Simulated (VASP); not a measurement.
# How biaxial strain in the (110) plane changes CdSe (F-43m), part 2 of 2

Strain engineering needs slopes: what does biaxial strain in the (110) plane do to the lattice and the band edges of CdSe?

VASP 6.6.1, plane waves and PAW; the level of theory is named at each step.

So far. Step 5 (Band edges, r2SCAN with spin-orbit coupling): The run ends at a pressure of 2.02 GPa, with forces up to 0.028 eV/Å.

## Step 6: All members

Runs beyond LDA use the data sets made with LDA; this shifts their levels slightly, and their total energies have another zero (at TB-mBJ, which has no energy functional, they mean nothing).

The other members went through these steps as far as the tables show, with the same cutoff and, step by step, the same mesh; 45 runs are not shown, of which 1 ended short or failed. The session took 8.0 core hours (wall time by ranks) on a shared machine.

| in-plane strain (%) | strain along the normal (%) | in-plane stress, tension positive (GPa) | energy above the unstrained row (meV/atom) | gap on the mesh, LDA (eV) |
| --- | --- | --- | --- | --- |
| -2.000 | 2.156 | -1.610 | 5.967 | 0.379 |
| -1.500 | 1.599 | -1.212 | 3.443 | 0.393 |
| -1.000 | 1.051 | -0.811 | 1.604 | 0.406 |
| -0.500 | 0.518 | -0.397 | 0.452 | 0.416 |
| 0 | -0.015 | 0.012 | 0.000 | 0.425 |
| 0.500 | -0.550 | 0.417 | 0.263 | 0.385 |
| 1.000 | -1.049 | 0.844 | 1.227 | 0.345 |
| 1.500 | -1.544 | 1.267 | 2.904 | 0.303 |
| 2.000 | -2.028 | 1.690 | 5.309 | 0.260 |

Slopes at zero strain, from cubics through all rows: strain ratio -1.055, stress over strain 83 GPa.

Band edges at TB-mBJ with spin-orbit coupling, counted from the valence-band top at Γ, spin-orbit pairs averaged, with one row partly withheld:

| in-plane strain (%) | gap (eV) | conduction band at Γ (eV) | Δ or X valley along z (eV) | Δ or X valley along x (eV) | L valley along [111] (eV) | L valley along [-111] (eV) | second valence level below the top (eV) | third valence level below the top (eV) |
| --- | --- | --- | --- | --- | --- | --- | --- | --- |
| -2.000 | 1.867 | 1.868 | 3.700 | 3.904 | 3.534 | 3.267 | 0.099 | 0.415 |
| -1.500 | 1.880 | 1.880 | 3.792 | 3.925 | 3.510 | 3.314 | 0.077 | 0.391 |
| -0.500 | 1.899 | 1.899 | 3.939 | 3.966 | 3.466 | 3.404 | 0.028 | 0.352 |
| 0 | 1.905 | 1.906 | 3.986 | 3.986 | 3.444 | 3.445 | 0.000 | 0.337 |
| 0.500 | 1.879 | 1.879 | 3.981 | 3.974 | 3.393 | 3.454 | 0.031 | 0.354 |
| 1.000 | ? | ? | 3.958 | 3.960 | 3.342 | 3.457 | 0.063 | 0.375 |
| 1.500 | 1.816 | 1.816 | 3.922 | 3.945 | 3.290 | 3.456 | 0.097 | 0.399 |
| 2.000 | 1.779 | 1.779 | 3.876 | 3.927 | 3.237 | 3.451 | 0.133 | 0.427 |

Conduction masses, in electron masses:

| in-plane strain (%) | conduction mass at Γ, along the axis | conduction mass at Γ, across it |
| --- | --- | --- |
| -2.000 | 0.160 | 0.179 |
| -1.500 | 0.162 | 0.176 |
| -0.500 | 0.167 | 0.172 |
| 0 | 0.169 | 0.169 |
| 0.500 | 0.171 | 0.167 |
| 1.000 | 0.174 | 0.164 |
| 1.500 | 0.176 | 0.162 |
| 2.000 | 0.177 | 0.160 |

Band edges at r2SCAN with spin-orbit coupling, counted from the valence-band top at Γ, spin-orbit pairs averaged:

| in-plane strain (%) | gap (eV) | conduction band at Γ (eV) | Δ or X valley along z (eV) | Δ or X valley along x (eV) | L valley along [111] (eV) | L valley along [-111] (eV) | second valence level below the top (eV) | third valence level below the top (eV) |
| --- | --- | --- | --- | --- | --- | --- | --- | --- |
| -2.000 | 1.002 | 1.003 | 3.004 | 3.216 | 2.904 | 2.598 | 0.105 | 0.440 |
| -1.500 | 1.014 | 1.014 | 3.098 | 3.235 | 2.874 | 2.650 | 0.082 | 0.415 |
| -1.000 | 1.023 | 1.023 | 3.179 | 3.253 | 2.845 | 2.699 | 0.057 | 0.393 |
| -0.500 | 1.030 | 1.030 | 3.243 | 3.271 | 2.817 | 2.746 | 0.030 | 0.374 |
| 0 | 1.036 | 1.036 | 3.289 | 3.289 | 2.790 | 2.791 | 0.000 | 0.357 |
| 0.500 | 1.008 | 1.008 | 3.284 | 3.274 | 2.732 | 2.802 | 0.033 | 0.376 |
| 1.000 | 0.976 | 0.976 | 3.262 | 3.258 | 2.675 | 2.807 | 0.067 | 0.398 |
| 1.500 | 0.940 | 0.940 | 3.226 | 3.240 | 2.618 | 2.808 | 0.104 | 0.424 |
| 2.000 | 0.901 | 0.901 | 3.180 | 3.220 | 2.559 | 2.804 | 0.142 | 0.453 |

Conduction masses, in electron masses:

| in-plane strain (%) | conduction mass at Γ, along the axis | conduction mass at Γ, across it |
| --- | --- | --- |
| -2.000 | 0.095 | 0.101 |
| -1.500 | 0.096 | 0.100 |
| -1.000 | 0.096 | 0.099 |
| -0.500 | 0.096 | 0.098 |
| 0 | 0.096 | 0.096 |
| 0.500 | 0.096 | 0.095 |
| 1.000 | 0.096 | 0.093 |
| 1.500 | 0.095 | 0.092 |
| 2.000 | 0.094 | 0.091 |

## Step 7: Fit and prediction

The quantity to fit is the conduction level at Γ above the mean of the three top valence levels at TB-mBJ with spin-orbit coupling: 2.039, 2.036, 2.026, 2.018, 2.008, 1.982, 1.966 eV in the rows shown.

A least-squares parabola through the 7 rows shown, with e the strain in %: E = − 0.003935 e² − 0.01824 e + 2.018 (eV), r.m.s. residual 2.3e-4 eV.

At e = 1 this predicts 1.9958 eV.

## Step 8: Checking the prediction

The calculation gives 1.9957 eV, so the prediction is 0.0001 eV too high.

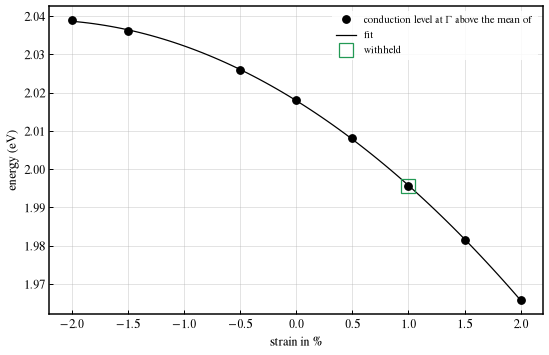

The rows, the fit and the withheld row.

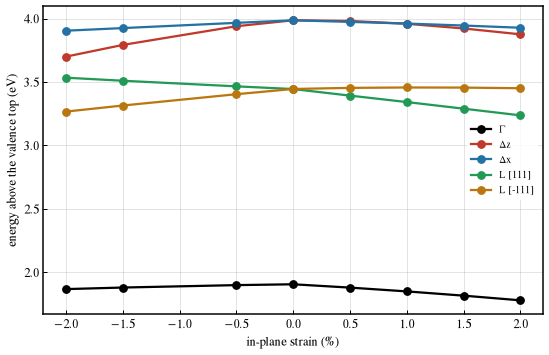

Conduction valleys at TB-mBJ with spin-orbit coupling.

## Step 9: Results

```
ratio of normal to in-plane strain                                                                                                : -1.055
biaxial modulus                                                                                                                   : 83 GPa
gap of the unstrained cell, TB-mBJ with spin-orbit coupling                                                                       : 1.91 eV
gap of the unstrained cell, r2SCAN with spin-orbit coupling                                                                       : 1.04 eV
slope at zero strain of the conduction level at Γ above the mean of the three top valence levels, TB-mBJ with spin-orbit coupling : -18 meV per %
error of the predicted row                                                                                                        : 0.1 meV
```

As a check, the curvature of the energy gives 83 GPa for the same modulus (energy per volume = M × strain²), 0 % from the slope of the stress. At TB-mBJ with spin-orbit coupling the lowest conduction valley is Γ throughout, and the gap runs between 1.78 and 1.91 eV. At r2SCAN with spin-orbit coupling the lowest conduction valley is Γ throughout, and the gap runs between 0.90 and 1.04 eV. Hole masses are left out throughout, since the top bands are degenerate or cross in many series; of conduction masses, those of the Γ, L and (for Si and Ge under (001) strain) Δ valleys are kept where they change by under an eighth between rows. TB-mBJ is a potential fitted for gaps; it has no energy functional, so its total energies and forces mean nothing, and its bands tend to come out too narrow. r2SCAN opens gaps somewhat over GGA but leaves them below measured values as a rule. Δ or X levels are the lowest on their line, refined by a parabola unless they lie at X; the gap is read from all points sampled and can differ from the lowest valley by some meV, or by tens of meV where strain moves the valence top off Γ. Temperature, zero-point motion and excitons are left out.

Measured cost of this study's runs, whether or not they are used above (VASP, CdSe, 2 atoms, cutoff 450 eV), on shared hosts:

| run | level | k-mesh | hardware | runs | wall time |
| --- | --- | --- | --- | --- | --- |
| cell relaxation | LDA | 9×9×9 | 12 MPI ranks of Intel Xeon 6975P-C (Granite Rapids) | 2 | 2.8 to 5 s each |
| relaxation of atoms | LDA | 9×9×9 | 3 MPI ranks of Intel Xeon 6975P-C (Granite Rapids) | 27 | 4.6 to 29 s each |
| SCF and bands | TB-mBJ, spin-orbit | 7×7×7 | 3 MPI ranks of Intel Xeon 6975P-C (Granite Rapids) | 8 | 6.1 to 18 min each |
| SCF and bands | r2SCAN, spin-orbit | 7×7×7 | 3 MPI ranks of Intel Xeon 6975P-C (Granite Rapids) | 9 | 5.5 to 6.5 min each |
| SCF and bands (not converged) | TB-mBJ, spin-orbit | 7×7×7 | 3 MPI ranks of Intel Xeon 6975P-C (Granite Rapids) | 1 | 20 min |

[Lines on the potential files, build, host, timing and source positions are cut from VASP's logs without a mark.]

[Logs are printed without paths, hosts, clocks, repeated set-up lines and the standing remarks that a program may print on its own settings, such as how far it seeks lower states.]

[Hosts, paths, dates, database ids (printed as entryN), source tags and the programs' standing remarks are cut or masked in the printed files.]

[In band tables of VASP the shares of atoms and orbitals are scaled to a sum of 1 inside the atoms' spheres.]
